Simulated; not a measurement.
# 2H-ScCl₂ bilayer, 2H (AA'): how its atoms lie

2H-ScCl₂ bilayer, 2H (AA'); a = 3.477 Å in the plane. The picture shows the structure after relaxing cell and atoms with PBE with D3(BJ) dispersion.

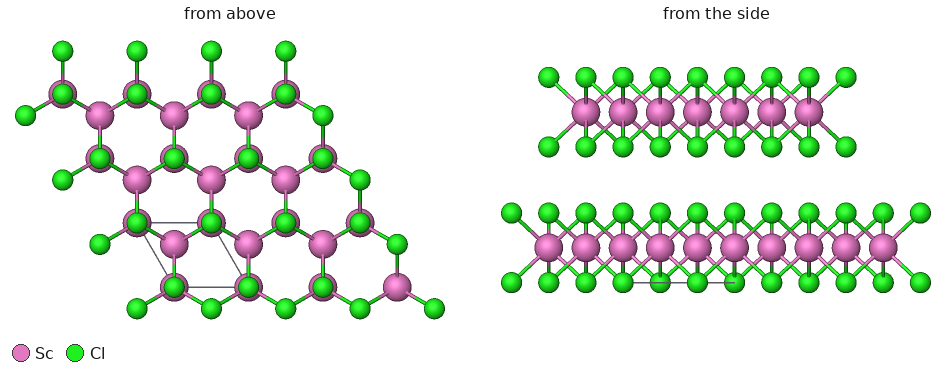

Two layers lie on one another. The gap between them, from the highest nuclei of one to the lowest of the next, measures 3.10 Å, and no bonds cross it. The closest atoms on its two sides are 3.69 Å apart. Each Sc has six Cl neighbours, 2.58–2.59 Å away, at the corners of a trigonal prism. Seen from above, the lower neighbours of Sc hide right under the upper ones, as in any trigonal prism that stands upright.

The run (cell relaxation, PBE-D3(BJ), spin-polarised, ScCl2, 6 atoms, k-mesh 12×12×1, cutoff 420 eV) took 31 s on 4 threads of AMD EPYC 9R45 (Zen 5), shared host.
